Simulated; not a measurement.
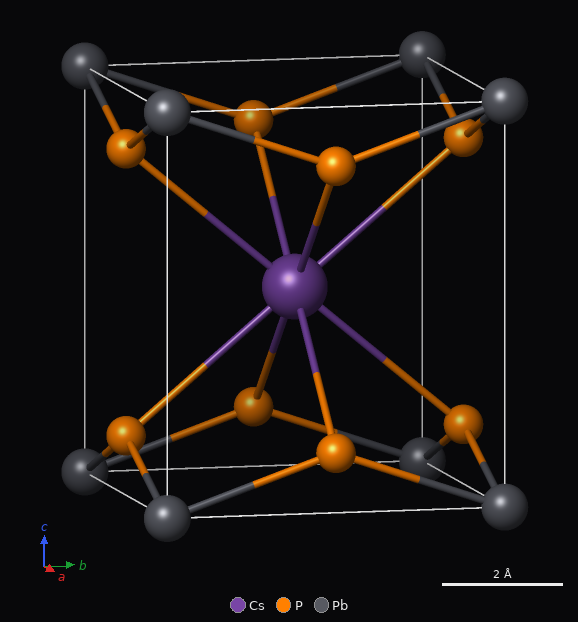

Crystal structure, ball-and-stick style, seen slightly off an axis. The outline marks the conventional unit cell. Cell: a = 5.81 Å, b = 5.81 Å, c = 6.85 Å, α = 90.00°, β = 90.00°, γ = 90.00°.

Origin of the cell: a structure type filled with these elements by a generator (whether the compound takes this form wasn't checked). Earlier steps of the study may have refined or changed the cell and positions. It went into a calculation with the program.

### Caption:

Its composition is CsP₄Pb. The lattice is primitive tetragonal and the space group P4/mmm (No. 123). There are 6 atoms in the cell: 1 Cs, 4 P, 1 Pb. Each Cs atom is coordinated by eight P in a distorted cubic arrangement at about 3.8 Å. P bonds to two Cs, two Pb and one P (about 3.8 Å to Cs, 3.1 Å to Pb, 2.0 Å to P). Each Pb has eight P at about 3.1 Å. With all bonds counted the structure is a three-dimensional framework. Leaving out the bonds to Cs, what remains is P4Pb layers parallel to (001).

Computed with DFT PBE, scalar-relativistic, plane waves, PAW. Settings: 420 eV cutoff, Brillouin-zone sampling on an 8×8×6 mesh, Gaussian smearing of 0.1 eV, no spin polarisation.

### What is the electronic character?

A metal: bands cross the Fermi level.

### State the Bader charges by element.

Cs +0.80 e; P -0.37 e; Pb +0.67 e.

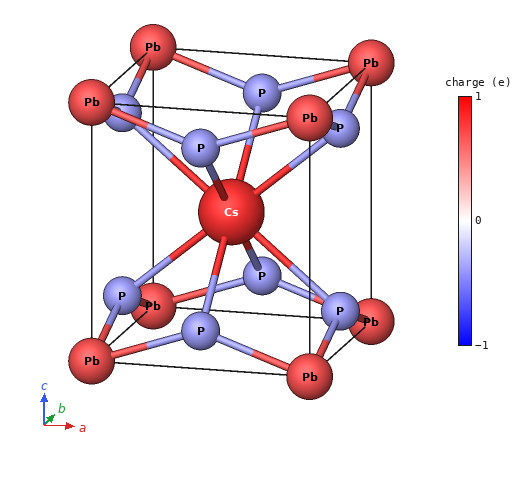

The atoms coloured by those charges. The run's cell of 6 atoms is drawn.

### Does this geometry sit at a stationary point of the energy?

Yes. All forces vanish to within 0.01 eV/Å. The pressure is 0.0 GPa, close to zero.

Run time: the PBE single point behind this (6 atoms in its input) took 2.8 min of wall time on one thread of Intel Xeon Platinum 8259CL (Skylake/Cascade Lake), with a peak memory of 1.1 GiB. The command was `dft run input.yaml --threads 1 --pin off --max-ram 2048MiB --backend cpu --events-out ev --progress --plain --runs-dir out`. The host was shared, so the time is rough. The program was a development build.
